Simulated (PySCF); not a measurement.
# TT (C₆H₄S₂): NMR shifts, electronic excitations and K edges in gas and solvents, part 2 of 2

PySCF 2.14.0. Atoms count from 0. Earlier steps stand in the parts before.

**4. Ultraviolet spectrum: wB97X-D/def2-SVPD**

The job: settings as JSON, then the geometry in Å.

```
{"job": {"kind": "uv", "xc": "wB97X-D", "basis": "def2-SVPD", "dynamic": true, "nstates": 6, "ntriplets": 0}, "charge": 0, "multiplicity": 1}
C     -2.412000     0.084962     0.256837
C     -1.694325    -0.968701    -0.240653
C     -0.324327    -0.617886    -0.397289
S      1.097493    -1.424538    -0.956628
C      2.055237    -0.009058    -0.677441
C      1.337949     1.044282    -0.178547
C     -0.031218     0.691864    -0.018162
S     -1.453773     1.499906     0.537374
H     -3.478090     0.111391     0.480093
H     -2.128953    -1.939451    -0.477883
H      3.121084    -0.035153    -0.901461
H      1.772557     2.014991     0.058876
```

Level: TDDFT wB97X-D/def2-SVPD, vertical, gas phase, core orbitals frozen in the response.

What it wrote:

```text
coarse grid: 12248 points
cycle   1  E = -1026.7822459581  dE =  1.910e+00  |g| = 2.553e-01  |ddm| = 7.345e+00
cycle   2  E = -1026.8048417993  dE = -2.260e-02  |g| = 1.258e-01  |ddm| = 1.247e+00
cycle   3  E = -1026.8081850858  dE = -3.343e-03  |g| = 5.523e-02  |ddm| = 3.881e-01
cycle   4  E = -1026.8090132722  dE = -8.282e-04  |g| = 1.165e-02  |ddm| = 1.357e-01
cycle   5  E = -1026.8090514102  dE = -3.814e-05  |g| = 5.758e-03  |ddm| = 4.498e-02
cycle   6  E = -1026.8090606000  dE = -9.190e-06  |g| = 1.176e-03  |ddm| = 2.058e-02
final grid: 112232 points
cycle   7  E = -1026.9203706873  dE = -8.987e-05  |g| = 4.913e-03  |ddm| = 3.183e-01
cycle   8  E = -1026.9203736705  dE = -2.983e-06  |g| = 3.641e-03  |ddm| = 3.508e-02
cycle   9  E = -1026.9203769631  dE = -3.293e-06  |g| = 6.125e-04  |ddm| = 9.888e-03
cycle  10  E = -1026.9203770866  dE = -1.235e-07  |g| = 2.194e-04  |ddm| = 2.436e-03
cycle  11  E = -1026.9203771017  dE = -1.510e-08  |g| = 9.506e-05  |ddm| = 1.210e-03
cycle  12  E = -1026.9203771046  dE = -2.916e-09  |g| = 3.090e-05  |ddm| = 4.199e-04
cycle  13  E = -1026.9203771050  dE = -4.088e-10  |g| = 8.068e-06  |ddm| = 1.378e-04
converged SCF energy = -1026.9203771050

Static polarisability (au): isotropic 102.479, principal 62.433 107.663 137.341

Singlet excitations
state   eV       nm        f      main configurations
  1   5.0114    247.4   0.26351   H->L 0.94
  2   5.2325    237.0   0.09557   H-1->L 0.93
  3   5.7523    215.5   0.00000   H->L+1 0.71, H->L+8 0.09
  4   5.9586    208.1   0.00000   H-1->L+1 0.71, H-1->L+8 0.12, H->L+1 0.10
  5   5.9778    207.4   0.00026   H->L+2 0.72
  6   6.2150    199.5   0.00000   H->L+3 0.50, H-1->L+3 0.30, H-2->L 0.15
```

It took 41 s on 1 thread of Arm Neoverse V1, shared host; peak memory 0.92 GiB.

Frontier orbitals and where they lie:

```
orbital      eV                      atoms
 HOMO−3  -11.52  S7 33 %, S3 33 %, C6 11 %
 HOMO−2  -10.09  S3 15 %, S7 15 %, C5 14 %
 HOMO−1   -8.50  S7 22 %, S3 22 %, C2 15 %
   HOMO   -8.11  C0 17 %, C4 17 %, C1 14 %
   LUMO    0.72  C4 17 %, C0 17 %, S3 12 %
 LUMO+1    1.80   S3 37 %, S7 37 %, C2 4 %
 LUMO+2    2.01  S7 31 %, S3 31 %, H11 6 %
```

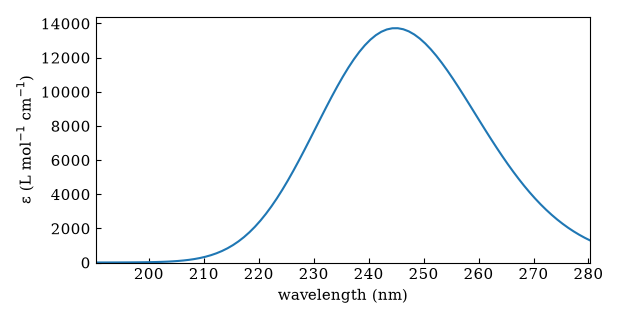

Absorption spectrum: each of the 6 states is a Gaussian band of 0.4 eV half-width at 1/e. Beyond the last state computed it falls off for lack of states.

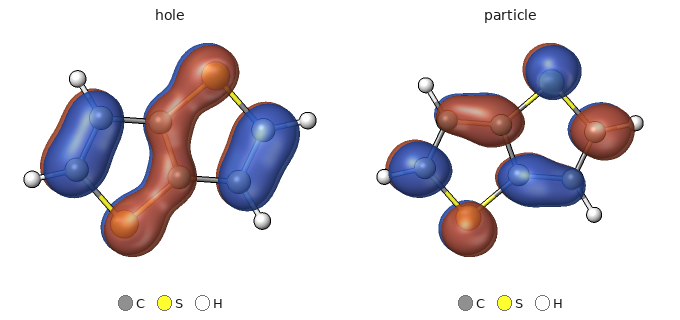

Leading natural transition orbitals of singlet state 1: the electron leaves the hole (left) for the particle orbital (right).

Ground-state properties from the same run:

```
           property  computed
  dipole moment (D)      0.00
polarisability (Å³)     15.19
 HOMO–LUMO gap (eV)      8.83
      −ε(HOMO) (eV)      8.11
C6 with itself (au)      3726
```

Orbitals, density, ELF and potential are computed afterwards from the orbital file.

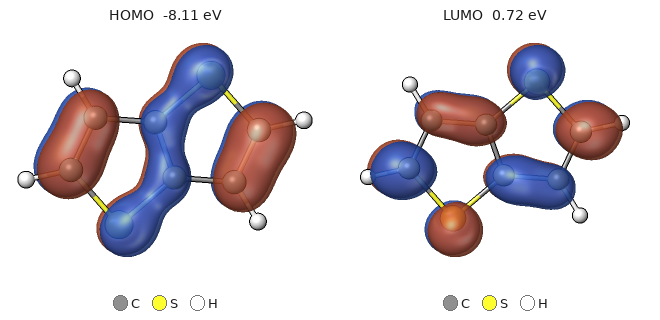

Frontier orbitals at wB97X-D/def2-SVPD; each surface holds 70 % of the orbital's density, blue and red mark the sign.

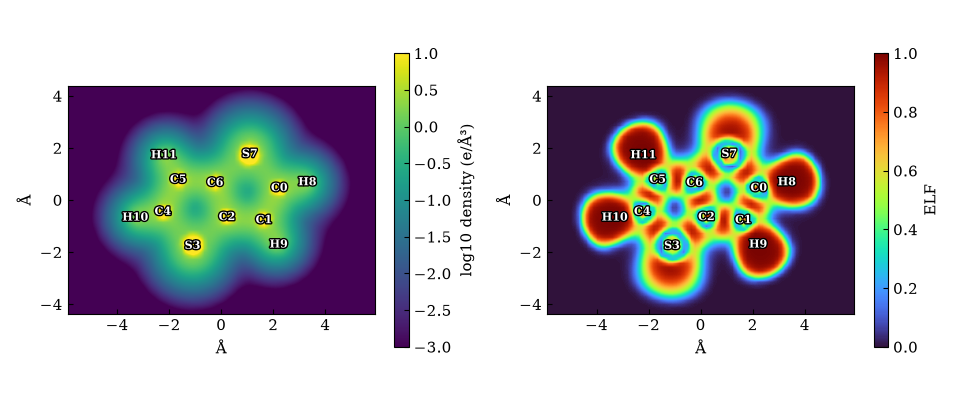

Density (left) and ELF (right) in a plane through or near 12 of the atoms.

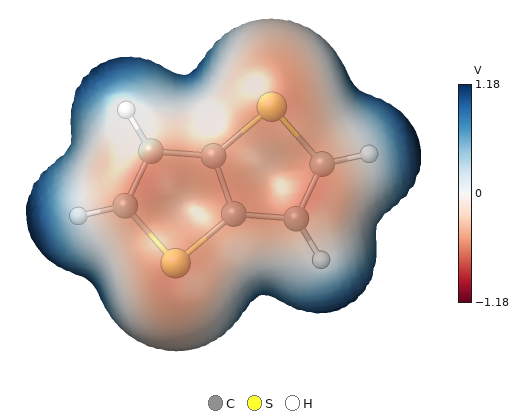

The potential that a unit positive charge feels on the 0.002 e/bohr³ surface, from -0.58 V near C1 to 1.18 V near H8.

**5. TDDFT and polarisability: wB97X-D/def2-SVPD in chloroform**

Same as in step 4 but for these lines:

```diff
@@ -1,2 +1,2 @@
-{"job": {"kind": "uv", "xc": "wB97X-D", "basis": "def2-SVPD", "dynamic": true, "nstates": 6, "ntriplets": 0}, "charge": 0, "multiplicity": 1}
+{"job": {"kind": "uv", "xc": "wB97X-D", "basis": "def2-SVPD", "solvent": "chloroform", "nstates": 6, "ntriplets": 0}, "charge": 0, "multiplicity": 1}
 C     -2.412000     0.084962     0.256837
```

With the program's defaults for keys left out, this is: TDDFT wB97X-D/def2-SVPD, vertical, IEF-PCM chloroform (non-equilibrium linear response), core orbitals frozen in the response.

What it wrote:

```text
coarse grid: 12248 points
cycle   1  E = -1026.7872641540  dE =  1.905e+00  |g| = 2.528e-01  |ddm| = 7.343e+00
cycle   2  E = -1026.8092900864  dE = -2.203e-02  |g| = 1.267e-01  |ddm| = 1.124e+00
cycle   3  E = -1026.8128099399  dE = -3.520e-03  |g| = 5.210e-02  |ddm| = 4.463e-01
cycle   4  E = -1026.8135861350  dE = -7.762e-04  |g| = 8.987e-03  |ddm| = 1.334e-01
cycle   5  E = -1026.8136164428  dE = -3.031e-05  |g| = 2.524e-03  |ddm| = 4.539e-02
cycle   6  E = -1026.8136185940  dE = -2.151e-06  |g| = 1.383e-03  |ddm| = 1.175e-02
final grid: 112232 points
cycle   7  E = -1026.9248735952  dE = -8.947e-05  |g| = 5.324e-03  |ddm| = 3.169e-01
cycle   8  E = -1026.9248769302  dE = -3.335e-06  |g| = 4.058e-03  |ddm| = 3.494e-02
cycle   9  E = -1026.9248810132  dE = -4.083e-06  |g| = 5.456e-04  |ddm| = 1.010e-02
cycle  10  E = -1026.9248811133  dE = -1.001e-07  |g| = 2.218e-04  |ddm| = 2.628e-03
cycle  11  E = -1026.9248811288  dE = -1.547e-08  |g| = 9.244e-05  |ddm| = 1.106e-03
cycle  12  E = -1026.9248811317  dE = -2.910e-09  |g| = 2.474e-05  |ddm| = 4.385e-04
cycle  13  E = -1026.9248811320  dE = -3.281e-10  |g| = 6.964e-06  |ddm| = 1.288e-04
converged SCF energy = -1026.9248811320

Static polarisability (au): isotropic 134.561, principal 79.962 141.903 181.819

Singlet excitations
state   eV       nm        f      main configurations
  1   4.9131    252.4   0.37162   H->L 0.96
  2   5.2069    238.1   0.13947   H-1->L 0.94
  3   5.8043    213.6   0.00000   H->L+1 0.73, H->L+8 0.09
  4   6.0149    206.1   0.00000   H-1->L+1 0.73, H-1->L+8 0.11, H->L+1 0.09
  5   6.0456    205.1   0.00039   H->L+2 0.67, H->L+4 0.10
  6   6.2124    199.6   0.00000   H->L+3 0.59, H-1->L+3 0.24, H-2->L 0.11
```

It took 30 s on 1 thread of Arm Neoverse V1, shared host; peak memory 0.98 GiB.

Key values: HOMO -8.10 eV, LUMO 0.73 eV; lowest singlet 4.91 eV.

**6. Core excitations: BHandHLYP/def2-SVPD+aug-pcX-1+pcseg-1**

Same as in step 5 but for these lines:

```diff
@@ -1,2 +1,2 @@
-{"job": {"kind": "uv", "xc": "wB97X-D", "basis": "def2-SVPD", "solvent": "chloroform", "nstates": 6, "ntriplets": 0}, "charge": 0, "multiplicity": 1}
+{"job": {"kind": "xas", "xc": "BHandHLYP", "basis": {"default": "aug-pcX-1", "H": "pcseg-1", "S": "def2-SVPD"}}, "charge": 0, "multiplicity": 1}
 C     -2.412000     0.084962     0.256837
```

With the program's defaults for keys left out, this is: core-valence-separated TDA BHandHLYP/aug-pcX-1 H:pcseg-1 S:def2-SVPD, K edges, non-relativistic, gas phase.

What it wrote:

```text
coarse grid: 12248 points
cycle   1  E = -1026.8657314068  dE =  1.948e+00  |g| = 2.836e-01  |ddm| = 6.562e+00
cycle   2  E = -1026.8900401437  dE = -2.431e-02  |g| = 1.359e-01  |ddm| = 1.266e+00
cycle   3  E = -1026.8931363401  dE = -3.096e-03  |g| = 8.142e-02  |ddm| = 3.888e-01
cycle   4  E = -1026.8947685744  dE = -1.632e-03  |g| = 2.160e-02  |ddm| = 1.778e-01
cycle   5  E = -1026.8948810790  dE = -1.125e-04  |g| = 8.064e-03  |ddm| = 5.059e-02
cycle   6  E = -1026.8948985001  dE = -1.742e-05  |g| = 8.310e-04  |ddm| = 2.034e-02
cycle   7  E = -1026.8948989571  dE = -4.570e-07  |g| = 3.354e-04  |ddm| = 3.556e-03
final grid: 112232 points
cycle   8  E = -1026.9836979939  dE = -6.972e-05  |g| = 2.607e-03  |ddm| = 9.950e-02
cycle   9  E = -1026.9836980080  dE = -1.401e-08  |g| = 2.192e-03  |ddm| = 9.075e-03
cycle  10  E = -1026.9836992117  dE = -1.204e-06  |g| = 4.750e-04  |ddm| = 5.058e-03
cycle  11  E = -1026.9836992626  dE = -5.090e-08  |g| = 2.182e-04  |ddm| = 1.242e-03
cycle  12  E = -1026.9836992745  dE = -1.187e-08  |g| = 3.741e-05  |ddm| = 4.321e-04
cycle  13  E = -1026.9836992749  dE = -4.011e-10  |g| = 9.605e-06  |ddm| = 9.516e-05
converged SCF energy = -1026.9836992749

C K edge
   eV          f      from atoms
  283.464   0.00905   C4 C0
  283.465   0.08291   C0 C4
  283.485   0.00032   C5 C1
  283.486   0.12976   C1 C5
  284.114   0.00001   C6 C2
  284.123   0.11604   C2 C6
  285.905   0.00005   C2 C6
  285.913   0.06662   C6 C2
  285.934   0.00009   C0 C4
  285.935   0.08400   C4 C0
  286.175   0.02675   C1
  286.176   0.00811   C5
  286.203   0.00025   C1 C5
  286.204   0.01430   C5 C1
  286.528   0.00002   C6 C2
  286.534   0.01627   C2 C6
  286.667   0.03825   C0 C4
  286.667   0.00420   C4 C0
  287.037   0.00939   C1 C5
  287.037   0.00027   C5 C1
  287.472   0.00075   C1
  287.473   0.00073   C5
  287.529   0.00267   C2 C6
  287.539   0.00000   C6 C2
  287.642   0.00285   C1
  287.643   0.00485   C5
  287.657   0.01877   C2 C6
  287.660   0.00001   C6 C2
```

Wall time 26 s (1 thread of Arm Neoverse V1, shared host); peak memory 1.1 GiB.

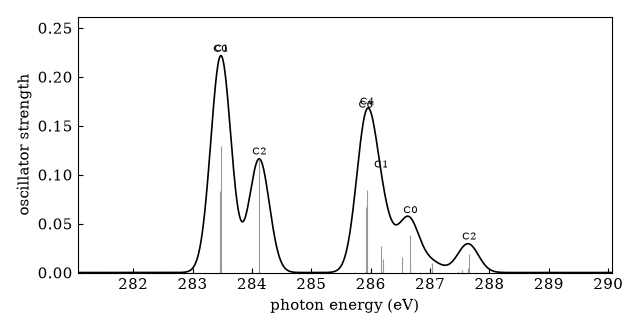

The C K edge. Lines are broadened to a width of 0.40 eV (Gaussian).

**7. Run by run: electronic excitations**

Excitations and ground-state properties, with basis size and wall time:

```
                            run  lowest singlet (eV)  brightest (eV)      f  gap (eV)  α (Å³)  μ (D)  functions  time
              wB97X-D/def2-SVPD                 5.01            5.01  0.264      8.83   15.19   0.00        206  41 s
wB97X-D/def2-SVPD in chloroform                 4.91            4.91  0.372      8.83   19.94   0.00        206  30 s
```

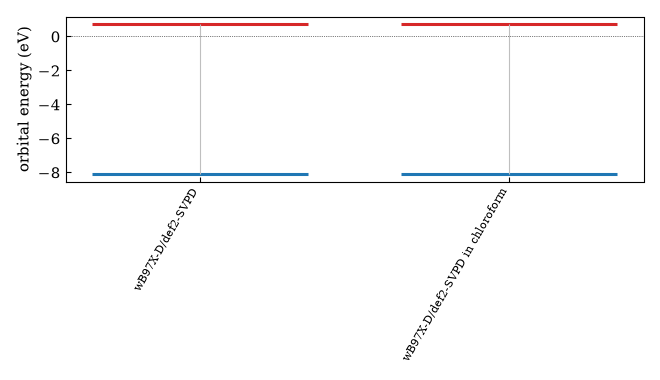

HOMO (blue) and LUMO (red) run by run.

**8. Summary of results**

What follows sums up all 2 parts.

| quantity | value |
| --- | --- |
| point group | C2h |
| rotational constants (main isotopes) | 3.36, 1.33, 0.95 GHz |
| ¹³C shifts against TMS (PBE0/pcSseg-1, chloroform, means over atoms taken as alike) | 145.9, 136.6, 125.7 ppm |
| ¹H shifts against TMS (PBE0/pcSseg-1, chloroform, means over atoms taken as alike) | 7.50, 7.45 ppm |
| ³³S shifts against CS2 (PBE0/pcSseg-1, chloroform, means over atoms taken as alike) | 170 ppm |
| lowest singlet (wB97X-D/def2-SVPD) | 5.01 eV (247 nm), f = 0.264 |
| surface potential, least and greatest | -0.58 V and 1.18 V |
| C K edge | first line 283.46 eV, strongest 283.49 eV (f = 0.130) |
| range of the lowest singlet | 4.91 to 5.01 eV |

**Reading.** Over 7 steps the energy fell by 0.150 eV; of the close pairs, C2–S3 changed most, 1.769 to 1.728 Å. At PBE0/pcSseg-1: The largest span, 250 ppm, is at S3, S7, where the paramagnetic term is -731 ppm. NICS(1)zz of -23 ppm above the planar ring from C0 marks a diatropic (aromatic) ring current. NICS(1)zz of -23 ppm above the planar ring from C2 marks a diatropic (aromatic) ring current. The lowest singlet, at 5.01 eV, is HOMO→LUMO 0.94 and is bright. At the C edge the strongest single line lifts a 1s electron of C1 and C5 into several orbitals, led by LUMO (weight 0.43), 0.0 eV above the first line. Absolute edge energies from this method are off by several eV; spacings are better. The lowest singlet runs from 4.91 eV (wB97X-D/def2-SVPD in chloroform) to 5.01 eV (wB97X-D/def2-SVPD), while the orbital gap is 8.83 eV. The lowest state need not be the same one in every run.
